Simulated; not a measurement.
BH$_{3}$O: molecular dynamics (part 1 of 3)

- system: BH$_{3}$O
- method: RKS B3LYP-D4/def2-TZVP

It belongs to a series of runs on one base structure; here: dynamics from the highest image of the converged band. Figures and captions count atoms from 1; the log counts them from 0 in places.

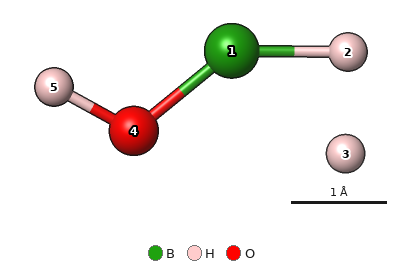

Fig. 1: The input geometry (ball-and-stick view, seen on its broad side; atoms are numbered from 1 in the order of the input). Bond lengths as drawn: B–H 1.23 Å, B–O 1.33 Å and H–O 0.96 Å.

Input
```yaml
crystal:
  periodic: [false, false, false]
  atoms:
    - { symbol: B, position_ang: [-0.229342, -0.193946, 0.48512] }
    - { symbol: H, position_ang: [0.883296, 0.056937, 0.938653] }
    - { symbol: H, position_ang: [1.26631, 0.129181, -0.061805] }
    - { symbol: O, position_ang: [-0.846394, -0.318796, -0.688597] }
    - { symbol: H, position_ang: [-1.782769, -0.520076, -0.579771] }
basis:
  gaussian: { orbitals: def2-TZVP }
hamiltonian:
  xc: b3lyp
  dispersion: d4
md:
  timestep: 0.5
  n_steps: 200
  ensemble: nve
  temperature: 100.0
  initial_velocities: maxwell_boltzmann
  seed: 10188
```

Hardware: 1 thread of Intel Xeon (Granite Rapids), 32 GiB of memory available, shared host.

Run as:
```bash
dft run input.yaml --threads 1 --pin off --max-ram 2048MiB --backend cpu --events-out ev --progress --plain --runs-dir out
```

Log
```
Engine: dft, x86_64-unknown-linux-gnu
Functional definition: B3LYP
  parameter a0 = 0.2
  parameter ax = 0.72
  parameter ac = 0.81
  exchange = (1 - a0 - ax)*slater_x + ax*b88_x + a0*exact_x
  correlation = (1 - ac)*vwn_rpa_c + ac*lyp_c
452 factors; their error is unknown
mean field evaluation 1: about -2766.4242 eV, gradient 4.9e1 eV
mean field evaluation 2: about -2757.4605 eV, gradient 8.6e1 eV
mean field evaluation 4: about -2770.3776 eV, gradient 2.1e0 eV
mean field evaluation 8: about -2770.3890 eV, gradient 2.4e-1 eV
mean field -2770.38911782 eV, -101.8099222427 hartree, gradient 5.9e-6 eV, S^2 0.000000; 0 other end points of the search recorded, 0 dependent functions left out
the calculation of the forces begins
reference -2770.38931211 eV, -101.8099293827 hartree; 8, 8 occupied and 72, 72 virtual orbitals, 452 factors
md step     0: t =     0.00 fs  T =   100.0 K  F+E_penalty+E_count = -2770.45940204 eV  E_kin = 0.038778 eV  conserved = -2770.42062404 eV  (25 SCF iters)
these checks for a lower state are left out or cut short: starts, cluster_reference, orbital_swaps, neighbouring_geometries, increment
452 factors; their error is unknown
mean field evaluation 16: about -2770.3880 eV, gradient 5.5e-1 eV
mean field -2770.38768146 eV, -101.8098694574 hartree, gradient 1.8e-5 eV, S^2 0.000000; 0 other end points of the search recorded, 0 dependent functions left out
the calculation of the forces begins
reference -2770.38787597 eV, -101.8098766055 hartree; 8, 8 occupied and 72, 72 virtual orbitals, 452 factors
md step     1: t =     0.50 fs  T =    96.3 K  F+E_penalty+E_count = -2770.45796220 eV  E_kin = 0.037353 eV  conserved = -2770.42060934 eV  (31 SCF iters)
[... from here on the SCF iterations and repeated set-up lines of each step are left out, up to the last step ...]
md step     2: t =     1.00 fs  T =    86.5 K  F+E_penalty+E_count = -2770.45409256 eV  E_kin = 0.033534 eV  conserved = -2770.42055823 eV  (31 SCF iters)
md step     3: t =     1.50 fs  T =    72.5 K  F+E_penalty+E_count = -2770.44860930 eV  E_kin = 0.028125 eV  conserved = -2770.42048477 eV  (31 SCF iters)
md step     4: t =     2.00 fs  T =    57.4 K  F+E_penalty+E_count = -2770.44267547 eV  E_kin = 0.022266 eV  conserved = -2770.42040959 eV  (31 SCF iters)
md step     5: t =     2.50 fs  T =    44.2 K  F+E_penalty+E_count = -2770.43747653 eV  E_kin = 0.017123 eV  conserved = -2770.42035342 eV  (32 SCF iters)
md step     6: t =     3.00 fs  T =    35.0 K  F+E_penalty+E_count = -2770.43389633 eV  E_kin = 0.013566 eV  conserved = -2770.42033053 eV  (32 SCF iters)
md step     7: t =     3.50 fs  T =    30.8 K  F+E_penalty+E_count = -2770.43229600 eV  E_kin = 0.011952 eV  conserved = -2770.42034398 eV  (33 SCF iters)
md step     8: t =     4.00 fs  T =    31.2 K  F+E_penalty+E_count = -2770.43246803 eV  E_kin = 0.012083 eV  conserved = -2770.42038475 eV  (31 SCF iters)
md step     9: t =     4.50 fs  T =    34.4 K  F+E_penalty+E_count = -2770.43377746 eV  E_kin = 0.013342 eV  conserved = -2770.42043551 eV  (32 SCF iters)
md step    10: t =     5.00 fs  T =    38.6 K  F+E_penalty+E_count = -2770.43543010 eV  E_kin = 0.014952 eV  conserved = -2770.42047790 eV  (32 SCF iters)
md step    11: t =     5.50 fs  T =    41.9 K  F+E_penalty+E_count = -2770.43675518 eV  E_kin = 0.016255 eV  conserved = -2770.42050012 eV  (32 SCF iters)
md step    12: t =     6.00 fs  T =    43.6 K  F+E_penalty+E_count = -2770.43738872 eV  E_kin = 0.016888 eV  conserved = -2770.42050061 eV  (32 SCF iters)
md step    13: t =     6.50 fs  T =    43.4 K  F+E_penalty+E_count = -2770.43730060 eV  E_kin = 0.016814 eV  conserved = -2770.42048629 eV  (32 SCF iters)
md step    14: t =     7.00 fs  T =    41.8 K  F+E_penalty+E_count = -2770.43669428 eV  E_kin = 0.016228 eV  conserved = -2770.42046630 eV  (33 SCF iters)
md step    15: t =     7.50 fs  T =    39.8 K  F+E_penalty+E_count = -2770.43587003 eV  E_kin = 0.015424 eV  conserved = -2770.42044620 eV  (46 SCF iters)
md step    16: t =     8.00 fs  T =    37.9 K  F+E_penalty+E_count = -2770.43513954 eV  E_kin = 0.014713 eV  conserved = -2770.42042616 eV  (32 SCF iters)
md step    17: t =     8.50 fs  T =    37.2 K  F+E_penalty+E_count = -2770.43481994 eV  E_kin = 0.014416 eV  conserved = -2770.42040380 eV  (31 SCF iters)
md step    18: t =     9.00 fs  T =    38.4 K  F+E_penalty+E_count = -2770.43526651 eV  E_kin = 0.014888 eV  conserved = -2770.42037848 eV  (31 SCF iters)
md step    19: t =     9.50 fs  T =    42.6 K  F+E_penalty+E_count = -2770.43687841 eV  E_kin = 0.016524 eV  conserved = -2770.42035405 eV  (32 SCF iters)
md step    20: t =    10.00 fs  T =    50.8 K  F+E_penalty+E_count = -2770.44003751 eV  E_kin = 0.019700 eV  conserved = -2770.42033798 eV  (32 SCF iters)
md step    21: t =    10.50 fs  T =    63.6 K  F+E_penalty+E_count = -2770.44499262 eV  E_kin = 0.024655 eV  conserved = -2770.42033793 eV  (33 SCF iters)
md step    22: t =    11.00 fs  T =    80.9 K  F+E_penalty+E_count = -2770.45174199 eV  E_kin = 0.031384 eV  conserved = -2770.42035759 eV  (32 SCF iters)
md step    23: t =    11.50 fs  T =   102.1 K  F+E_penalty+E_count = -2770.45997891 eV  E_kin = 0.039585 eV  conserved = -2770.42039359 eV  (32 SCF iters)
md step    24: t =    12.00 fs  T =   125.6 K  F+E_penalty+E_count = -2770.46914990 eV  E_kin = 0.048716 eV  conserved = -2770.42043415 eV  (32 SCF iters)
md step    25: t =    12.50 fs  T =   150.0 K  F+E_penalty+E_count = -2770.47864337 eV  E_kin = 0.058183 eV  conserved = -2770.42046066 eV  (30 SCF iters)
md step    26: t =    13.00 fs  T =   174.4 K  F+E_penalty+E_count = -2770.48808508 eV  E_kin = 0.067634 eV  conserved = -2770.42045151 eV  (30 SCF iters)
md step    27: t =    13.50 fs  T =   199.3 K  F+E_penalty+E_count = -2770.49767581 eV  E_kin = 0.077288 eV  conserved = -2770.42038816 eV  (31 SCF iters)
md step    28: t =    14.00 fs  T =   227.5 K  F+E_penalty+E_count = -2770.50847400 eV  E_kin = 0.088212 eV  conserved = -2770.42026197 eV  (30 SCF iters)
md step    29: t =    14.50 fs  T =   264.2 K  F+E_penalty+E_count = -2770.52252010 eV  E_kin = 0.102441 eV  conserved = -2770.42007871 eV  (31 SCF iters)
md step    30: t =    15.00 fs  T =   316.9 K  F+E_penalty+E_count = -2770.54273755 eV  E_kin = 0.122881 eV  conserved = -2770.41985656 eV  (30 SCF iters, 3 dispersion substeps)
md step    31: t =    15.50 fs  T =   394.6 K  F+E_penalty+E_count = -2770.57263125 eV  E_kin = 0.153009 eV  conserved = -2770.41962242 eV  (31 SCF iters, 3 dispersion substeps)
md step    32: t =    16.00 fs  T =   506.7 K  F+E_penalty+E_count = -2770.61589472 eV  E_kin = 0.196496 eV  conserved = -2770.41939852 eV  (30 SCF iters, 3 dispersion substeps)
md step    33: t =    16.50 fs  T =   662.5 K  F+E_penalty+E_count = -2770.67609484 eV  E_kin = 0.256899 eV  conserved = -2770.41919545 eV  (30 SCF iters, 3 dispersion substeps)
md step    34: t =    17.00 fs  T =   870.5 K  F+E_penalty+E_count = -2770.75655999 eV  E_kin = 0.337548 eV  conserved = -2770.41901192 eV  (30 SCF iters, 3 dispersion substeps)
md step    35: t =    17.50 fs  T =  1138.9 K  F+E_penalty+E_count = -2770.86047627 eV  E_kin = 0.441631 eV  conserved = -2770.41884515 eV  (29 SCF iters, 3 dispersion substeps)
md step    36: t =    18.00 fs  T =  1475.9 K  F+E_penalty+E_count = -2770.99104582 eV  E_kin = 0.572339 eV  conserved = -2770.41870711 eV  (29 SCF iters, 3 dispersion substeps)
md step    37: t =    18.50 fs  T =  1889.8 K  F+E_penalty+E_count = -2771.15145822 eV  E_kin = 0.732818 eV  conserved = -2770.41863975 eV  (29 SCF iters, 3 dispersion substeps)
md step    38: t =    19.00 fs  T =  2387.1 K  F+E_penalty+E_count = -2771.34440790 eV  E_kin = 0.925685 eV  conserved = -2770.41872338 eV  (28 SCF iters, 3 dispersion substeps)
md step    39: t =    19.50 fs  T =  2970.5 K  F+E_penalty+E_count = -2771.57098240 eV  E_kin = 1.151913 eV  conserved = -2770.41906892 eV  (28 SCF iters, 3 dispersion substeps)
md step    40: t =    20.00 fs  T =  3634.1 K  F+E_penalty+E_count = -2771.82902656 eV  E_kin = 1.409241 eV  conserved = -2770.41978532 eV  (29 SCF iters, 3 dispersion substeps)
md step    41: t =    20.50 fs  T =  4359.5 K  F+E_penalty+E_count = -2772.11144337 eV  E_kin = 1.690509 eV  conserved = -2770.42093388 eV  (29 SCF iters, 3 dispersion substeps)
md step    42: t =    21.00 fs  T =  5112.8 K  F+E_penalty+E_count = -2772.40511660 eV  E_kin = 1.982633 eV  conserved = -2770.42248376 eV  (28 SCF iters, 3 dispersion substeps)
md step    43: t =    21.50 fs  T =  5845.8 K  F+E_penalty+E_count = -2772.69118228 eV  E_kin = 2.266885 eV  conserved = -2770.42429703 eV  (28 SCF iters, 3 dispersion substeps)
md step    44: t =    22.00 fs  T =  6500.5 K  F+E_penalty+E_count = -2772.94691463 eV  E_kin = 2.520765 eV  conserved = -2770.42614946 eV  (28 SCF iters, 5 dispersion substeps)
md step    45: t =    22.50 fs  T =  7017.5 K  F+E_penalty+E_count = -2773.14899659 eV  E_kin = 2.721250 eV  conserved = -2770.42774642 eV  (28 SCF iters, 5 dispersion substeps)
md step    46: t =    23.00 fs  T =  7347.7 K  F+E_penalty+E_count = -2773.27801505 eV  E_kin = 2.849286 eV  conserved = -2770.42872912 eV  (25 SCF iters, 5 dispersion substeps)
md step    47: t =    23.50 fs  T =  7466.1 K  F+E_penalty+E_count = -2773.32391154 eV  E_kin = 2.895192 eV  conserved = -2770.42871995 eV  (28 SCF iters, 5 dispersion substeps)
md step    48: t =    24.00 fs  T =  7384.3 K  F+E_penalty+E_count = -2773.29096063 eV  E_kin = 2.863482 eV  conserved = -2770.42747883 eV  (28 SCF iters, 5 dispersion substeps)
md step    49: t =    24.50 fs  T =  7154.8 K  F+E_penalty+E_count = -2773.19971539 eV  E_kin = 2.774503 eV  conserved = -2770.42521196 eV  (27 SCF iters, 5 dispersion substeps)
md step    50: t =    25.00 fs  T =  6863.3 K  F+E_penalty+E_count = -2773.08424876 eV  E_kin = 2.661433 eV  conserved = -2770.42281557 eV  (28 SCF iters, 5 dispersion substeps)
md step    51: t =    25.50 fs  T =  6600.3 K  F+E_penalty+E_count = -2772.98096754 eV  E_kin = 2.559471 eV  conserved = -2770.42149610 eV  (29 SCF iters, 5 dispersion substeps)
md step    52: t =    26.00 fs  T =  6416.4 K  F+E_penalty+E_count = -2772.90991226 eV  E_kin = 2.488142 eV  conserved = -2770.42176984 eV  (28 SCF iters, 5 dispersion substeps)
md step    53: t =    26.50 fs  T =  6300.8 K  F+E_penalty+E_count = -2772.86640705 eV  E_kin = 2.443335 eV  conserved = -2770.42307186 eV  (29 SCF iters, 5 dispersion substeps)
md step    54: t =    27.00 fs  T =  6202.0 K  F+E_penalty+E_count = -2772.82935879 eV  E_kin = 2.405007 eV  conserved = -2770.42435153 eV  (28 SCF iters, 5 dispersion substeps)
md step    55: t =    27.50 fs  T =  6065.2 K  F+E_penalty+E_count = -2772.77687399 eV  E_kin = 2.351962 eV  conserved = -2770.42491231 eV  (29 SCF iters, 5 dispersion substeps)
md step    56: t =    28.00 fs  T =  5860.5 K  F+E_penalty+E_count = -2772.69725273 eV  E_kin = 2.272578 eV  conserved = -2770.42467457 eV  (28 SCF iters, 5 dispersion substeps)
md step    57: t =    28.50 fs  T =  5588.6 K  F+E_penalty+E_count = -2772.59105878 eV  E_kin = 2.167133 eV  conserved = -2770.42392551 eV  (28 SCF iters, 5 dispersion substeps)
md step    58: t =    29.00 fs  T =  5272.0 K  F+E_penalty+E_count = -2772.46738660 eV  E_kin = 2.044381 eV  conserved = -2770.42300599 eV  (29 SCF iters, 5 dispersion substeps)
md step    59: t =    29.50 fs  T =  4942.8 K  F+E_penalty+E_count = -2772.33886220 eV  E_kin = 1.916706 eV  conserved = -2770.42215631 eV  (30 SCF iters, 5 dispersion substeps)
md step    60: t =    30.00 fs  T =  4632.4 K  F+E_penalty+E_count = -2772.21786290 eV  E_kin = 1.796365 eV  conserved = -2770.42149830 eV  (29 SCF iters, 5 dispersion substeps)
md step    61: t =    30.50 fs  T =  4366.8 K  F+E_penalty+E_count = -2772.11441185 eV  E_kin = 1.693342 eV  conserved = -2770.42106983 eV  (30 SCF iters, 5 dispersion substeps)
md step    62: t =    31.00 fs  T =  4163.4 K  F+E_penalty+E_count = -2772.03534084 eV  E_kin = 1.614478 eV  conserved = -2770.42086277 eV  (30 SCF iters, 5 dispersion substeps)
md step    63: t =    31.50 fs  T =  4031.7 K  F+E_penalty+E_count = -2771.98427747 eV  E_kin = 1.563429 eV  conserved = -2770.42084863 eV  (29 SCF iters, 5 dispersion substeps)
md step    64: t =    32.00 fs  T =  3974.3 K  F+E_penalty+E_count = -2771.96213495 eV  E_kin = 1.541135 eV  conserved = -2770.42099980 eV  (43 SCF iters, 5 dispersion substeps)
md step    65: t =    32.50 fs  T =  3987.7 K  F+E_penalty+E_count = -2771.96766448 eV  E_kin = 1.546360 eV  conserved = -2770.42130492 eV  (29 SCF iters, 5 dispersion substeps)
md step    66: t =    33.00 fs  T =  4062.8 K  F+E_penalty+E_count = -2771.99726692 eV  E_kin = 1.575490 eV  conserved = -2770.42177671 eV  (29 SCF iters, 5 dispersion substeps)
md step    67: t =    33.50 fs  T =  4182.7 K  F+E_penalty+E_count = -2772.04438736 eV  E_kin = 1.621970 eV  conserved = -2770.42241722 eV  (29 SCF iters, 5 dispersion substeps)
md step    68: t =    34.00 fs  T =  4332.9 K  F+E_penalty+E_count = -2772.10347463 eV  E_kin = 1.680227 eV  conserved = -2770.42324755 eV  (29 SCF iters, 5 dispersion substeps)
md step    69: t =    34.50 fs  T =  4489.7 K  F+E_penalty+E_count = -2772.16536183 eV  E_kin = 1.741016 eV  conserved = -2770.42434601 eV  (29 SCF iters, 5 dispersion substeps)
md step    70: t =    35.00 fs  T =  4620.1 K  F+E_penalty+E_count = -2772.21728743 eV  E_kin = 1.791566 eV  conserved = -2770.42572128 eV  (29 SCF iters, 5 dispersion substeps)
md step    71: t =    35.50 fs  T =  4688.4 K  F+E_penalty+E_count = -2772.24545107 eV  E_kin = 1.818049 eV  conserved = -2770.42740205 eV  (30 SCF iters, 5 dispersion substeps)
md step    72: t =    36.00 fs  T =  4649.0 K  F+E_penalty+E_count = -2772.23159122 eV  E_kin = 1.802772 eV  conserved = -2770.42881967 eV  (29 SCF iters, 5 dispersion substeps)
md step    73: t =    36.50 fs  T =  4481.4 K  F+E_penalty+E_count = -2772.16621592 eV  E_kin = 1.737791 eV  conserved = -2770.42842446 eV  (29 SCF iters, 5 dispersion substeps)
md step    74: t =    37.00 fs  T =  4247.4 K  F+E_penalty+E_count = -2772.07122028 eV  E_kin = 1.647045 eV  conserved = -2770.42417481 eV  (29 SCF iters, 5 dispersion substeps)
md step    75: t =    37.50 fs  T =  4142.9 K  F+E_penalty+E_count = -2772.02347915 eV  E_kin = 1.606521 eV  conserved = -2770.41695770 eV  (28 SCF iters, 5 dispersion substeps)
md step    76: t =    38.00 fs  T =  4431.4 K  F+E_penalty+E_count = -2772.13217574 eV  E_kin = 1.718428 eV  conserved = -2770.41374823 eV  (29 SCF iters, 5 dispersion substeps)
md step    77: t =    38.50 fs  T =  5209.7 K  F+E_penalty+E_count = -2772.44054199 eV  E_kin = 2.020213 eV  conserved = -2770.42032870 eV  (28 SCF iters, 5 dispersion substeps)
md step    78: t =    39.00 fs  T =  6250.2 K  F+E_penalty+E_count = -2772.85484526 eV  E_kin = 2.423696 eV  conserved = -2770.43114938 eV  (28 SCF iters, 5 dispersion substeps)
md step    79: t =    39.50 fs  T =  7169.9 K  F+E_penalty+E_count = -2773.21762853 eV  E_kin = 2.780339 eV  conserved = -2770.43728962 eV  (27 SCF iters, 5 dispersion substeps)
md step    80: t =    40.00 fs  T =  7708.8 K  F+E_penalty+E_count = -2773.42665737 eV  E_kin = 2.989329 eV  conserved = -2770.43732868 eV  (27 SCF iters, 5 dispersion substeps)
md step    81: t =    40.50 fs  T =  7808.5 K  F+E_penalty+E_count = -2773.46236858 eV  E_kin = 3.027971 eV  conserved = -2770.43439793 eV  (28 SCF iters, 5 dispersion substeps)
md step    82: t =    41.00 fs  T =  7531.1 K  F+E_penalty+E_count = -2773.35126429 eV  E_kin = 2.920395 eV  conserved = -2770.43086947 eV  (28 SCF iters, 5 dispersion substeps)
md step    83: t =    41.50 fs  T =  6987.7 K  F+E_penalty+E_count = -2773.13725846 eV  E_kin = 2.709699 eV  conserved = -2770.42755920 eV  (29 SCF iters, 5 dispersion substeps)
md step    84: t =    42.00 fs  T =  6270.6 K  F+E_penalty+E_count = -2772.85624961 eV  E_kin = 2.431616 eV  conserved = -2770.42463407 eV  (30 SCF iters, 5 dispersion substeps)
md step    85: t =    42.50 fs  T =  5456.1 K  F+E_penalty+E_count = -2772.53794743 eV  E_kin = 2.115761 eV  conserved = -2770.42218600 eV  (28 SCF iters, 5 dispersion substeps)
md step    86: t =    43.00 fs  T =  4642.4 K  F+E_penalty+E_count = -2772.22063617 eV  E_kin = 1.800232 eV  conserved = -2770.42040426 eV  (29 SCF iters, 5 dispersion substeps)
md step    87: t =    43.50 fs  T =  3894.9 K  F+E_penalty+E_count = -2771.92960200 eV  E_kin = 1.510365 eV  conserved = -2770.41923728 eV  (28 SCF iters, 5 dispersion substeps)
md step    88: t =    44.00 fs  T =  3256.2 K  F+E_penalty+E_count = -2771.68128857 eV  E_kin = 1.262702 eV  conserved = -2770.41858683 eV  (28 SCF iters, 5 dispersion substeps)
md step    89: t =    44.50 fs  T =  2750.5 K  F+E_penalty+E_count = -2771.48491967 eV  E_kin = 1.066589 eV  conserved = -2770.41833042 eV  (28 SCF iters, 5 dispersion substeps)
md step    90: t =    45.00 fs  T =  2387.1 K  F+E_penalty+E_count = -2771.34401583 eV  E_kin = 0.925654 eV  conserved = -2770.41836139 eV  (28 SCF iters, 5 dispersion substeps)
```

The B3LYP-D4/def2-TZVP dynamics run behind this (5 atoms in its input) took 1.9 min (wall time) on one thread of Intel Xeon 6975P-C (Granite Rapids). The machine was shared, and the program was a development build.
